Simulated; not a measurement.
# GePH₅O₂: geometry optimisation

The task: find the minimum of GePH₅O₂ nearest to the start.

Program: an electronic-structure code. Level of theory: RKS r2SCAN0-D4/def2-SVP. These are calculated values, not measurements.

## Step 1: The starting structure

9 atoms, charge 0, spin multiplicity 1.

Atoms are counted from 1 here; the program's logs count them from 0.

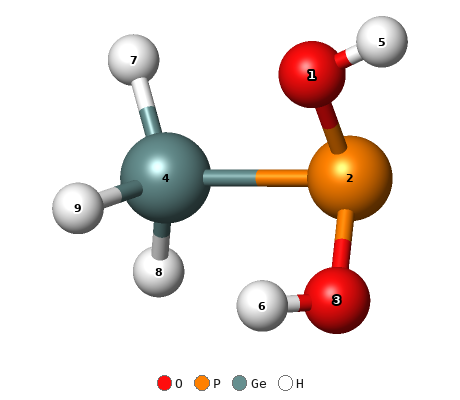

Start geometry, drawn with oxygen red, phosphorus orange, germanium teal, hydrogen white; atoms are numbered from 1 in the order of the file.

As a file:

| atom | x (Å) | y (Å) | z (Å) |
| --- | --- | --- | --- |
| O1 | -0.1560 | 1.5206 | -0.9943 |
| P2 | 0.7969 | 0.1146 | -0.9738 |
| O3 | 1.9305 | 0.4224 | 0.2302 |
| Ge4 | -0.7852 | -1.0461 | 0.3460 |
| H5 | 0.1609 | 2.1000 | -1.7149 |
| H6 | 1.5143 | 0.7247 | 1.0643 |
| H7 | -2.1675 | -1.1772 | -0.3449 |
| H8 | -0.2545 | -2.4624 | 0.6989 |
| H9 | -0.9509 | -0.2428 | 1.6713 |

## Step 2: Relaxation

input.yaml reads:

```yaml
crystal:
  periodic: [false, false, false]
  atoms:
    - { symbol: O, position_ang: [-0.155965, 1.52064, -0.994282] }
    - { symbol: P, position_ang: [0.796861, 0.114613, -0.973782] }
    - { symbol: O, position_ang: [1.930491, 0.422401, 0.230167] }
    - { symbol: Ge, position_ang: [-0.78521, -1.046095, 0.346047] }
    - { symbol: H, position_ang: [0.160885, 2.099985, -1.714945] }
    - { symbol: H, position_ang: [1.514308, 0.72471, 1.064268] }
    - { symbol: H, position_ang: [-2.167517, -1.177242, -0.344852] }
    - { symbol: H, position_ang: [-0.254487, -2.462381, 0.698858] }
    - { symbol: H, position_ang: [-0.950866, -0.24283, 1.67132] }
basis:
  gaussian: { orbitals: def2-SVP }
hamiltonian:
  xc: { name: r2SCAN0 }
  dispersion: d4
output:
  forces: true
relax:
  f_tol: 0.003
  max_steps: 120
```

The run is started by

```sh
$ dft run input.yaml --threads 1 --pin off --max-ram 2560MiB --backend cpu --events-out ev --progress --plain --runs-dir out
```

What it wrote (excerpt; [...] marks lines left out):

```text
Warning: RAYON_NUM_THREADS=1 ignored (pool sized by the plan → 1); use --threads N
[...]
Functional definition: r2SCAN0
[...]
1077 factors; integrals over basis functions are off by at most 3.3e-4 eV
[...]
mean field -69965.51034617 eV, -2571.1850808957 hartree, gradient 2.2e-5 eV, S^2 0.000000; 0 other end points of the search recorded, 0 dependent functions left out
[...]
reference -69965.51035399 eV, -2571.1850811828 hartree; 34, 34 occupied and 69, 69 virtual orbitals, 1077 factors
relax step   1: F+E_penalty+E_count = -69965.56431088 eV  Δ(F+E_penalty+E_count) = +0.000e0 eV  max|allowed force component| = 1.004e0 eV/Å  Δτ_max = 0.0000 Å  (25 SCF iters, accepted)
[...]
relax step   3: F+E_penalty+E_count = -69965.62084361 eV  Δ(F+E_penalty+E_count) = -6.869e-3 eV  max|allowed force component| = 1.898e-1 eV/Å  Δτ_max = 0.0416 Å  (27 SCF iters, accepted)
[...]
relax step   5: F+E_penalty+E_count = -69965.62574070 eV  Δ(F+E_penalty+E_count) = -2.697e-3 eV  max|allowed force component| = 9.604e-2 eV/Å  Δτ_max = 0.0522 Å  (27 SCF iters, accepted)
[...]
relax step   7: F+E_penalty+E_count = -69965.62663785 eV  Δ(F+E_penalty+E_count) = -7.445e-4 eV  max|allowed force component| = 2.969e-2 eV/Å  Δτ_max = 0.0101 Å  (26 SCF iters, accepted)
[...]
relax step   9: F+E_penalty+E_count = -69965.62672004 eV  Δ(F+E_penalty+E_count) = -6.311e-5 eV  max|allowed force component| = 8.458e-3 eV/Å  Δτ_max = 0.0054 Å  (23 SCF iters, accepted)
[...]
relax step  10: F+E_penalty+E_count = -69965.62673183 eV  Δ(F+E_penalty+E_count) = -1.179e-5 eV  max|allowed force component| = 6.846e-3 eV/Å  Δτ_max = 0.0021 Å  (20 SCF iters, accepted)
[...]
relax step  11: F+E_penalty+E_count = -69965.62674262 eV  Δ(F+E_penalty+E_count) = -1.078e-5 eV  max|allowed force component| = 2.097e-3 eV/Å  Δτ_max = 0.0034 Å  (20 SCF iters, accepted)
1077 factors; integrals over basis functions are off by at most 3.1e-4 eV
mean field -69965.57256432 eV, -2571.1873673704 hartree, gradient 8.0e-5 eV, S^2 0.000000; 1 other end points of the search recorded, 0 dependent functions left out
[...]
reference -69965.57257210 eV, -2571.1873676563 hartree; 34, 34 occupied and 69, 69 virtual orbitals, 1077 factors
Total energy: -69965.62675040 eV, -2571.1893586720 hartree
Atom 0 at    -0.131095     1.506401    -0.965816 Å, force    -0.000440     0.001694    -0.000339 eV/Å
Atom 1 at     0.773651     0.106495    -0.954692 Å, force     0.000434    -0.002097    -0.000319 eV/Å
Atom 2 at     1.902773     0.408458     0.213299 Å, force    -0.000731     0.000667    -0.000014 eV/Å
Atom 3 at    -0.784004    -1.038295     0.351468 Å, force     0.000284     0.001512    -0.001041 eV/Å
Atom 4 at     0.141118     2.077768    -1.688134 Å, force     0.000098    -0.000640     0.001181 eV/Å
Atom 5 at     1.530949     0.731085     1.040769 Å, force     0.000749    -0.000211    -0.000240 eV/Å
Atom 6 at    -2.127763    -1.169605    -0.365739 Å, force     0.000020    -0.000569     0.000150 eV/Å
Atom 7 at    -0.250029    -2.429894     0.701206 Å, force     0.000051     0.000168     0.000521 eV/Å
Atom 8 at    -0.967100    -0.238613     1.650438 Å, force    -0.000464    -0.000524     0.000101 eV/Å
Dipole moment:    -0.121051     0.192296    -0.008891 e Å
```

Wall time 74 s (1 thread of Arm Neoverse V2, shared host); peak memory 0.25 GiB.

Step by step:

| step | energy from step 1 (eV) | largest force component (eV/Å) |
| --- | --- | --- |
| 1 | 0.0000 | 1.0035 |
| 2 | -0.0497 | 0.4298 |
| 3 | -0.0565 | 0.1898 |
| 4 | -0.0587 | 0.1352 |
| 5 | -0.0614 | 0.0960 |
| 6 | -0.0616 | 0.0936 |
| 7 | -0.0623 | 0.0297 |
| 8 | -0.0623 | 0.0253 |
| 9 | -0.0624 | 0.0085 |
| 10 | -0.0624 | 0.0068 |
| 11 | -0.0624 | 0.0021 |

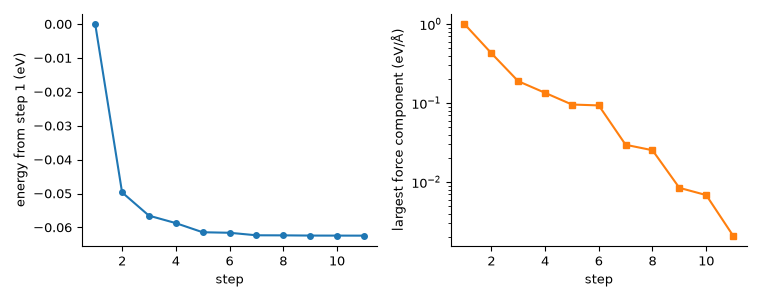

Energy and force, step by step.

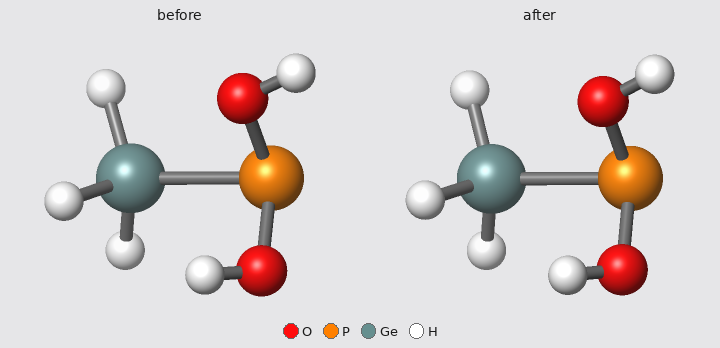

The geometry before (left) and after (right).

Bond lengths before and after, largest changes first:

| bond | before (Å) | after (Å) | change (Å) |
| --- | --- | --- | --- |
| P2–Ge4 | 2.365 | 2.333 | -0.032 |
| O1–P2 | 1.699 | 1.667 | -0.032 |
| P2–O3 | 1.682 | 1.652 | -0.030 |
| Ge4–H9 | 1.559 | 1.536 | -0.022 |
| Ge4–H7 | 1.551 | 1.529 | -0.022 |
| Ge4–H8 | 1.553 | 1.531 | -0.022 |
| O3–H6 | 0.980 | 0.963 | -0.017 |
| O1–H5 | 0.977 | 0.960 | -0.017 |

## Step 3: Summary of results

| quantity | value |
| --- | --- |
| energy gained | 0.0624 eV |
| root mean square move | 0.034 Å |
| dipole moment | 1.09 D |

Bond lengths: O1–P2 1.667 Å, O1–H5 0.960 Å, P2–O3 1.652 Å, P2–Ge4 2.333 Å, O3–H6 0.963 Å, Ge4–H7 1.529 Å, Ge4–H8 1.531 Å, Ge4–H9 1.536 Å. Angles: P2–O1–H5 110.5°, O1–P2–O3 102.8°, O1–P2–Ge4 93.1°, O3–P2–Ge4 98.6°, P2–O3–H6 113.9°, P2–Ge4–H7 111.5°, P2–Ge4–H8 109.9°, P2–Ge4–H9 107.3°, H7–Ge4–H8 109.6°, H7–Ge4–H9 109.7°, H8–Ge4–H9 108.8°. No frequencies were computed here.
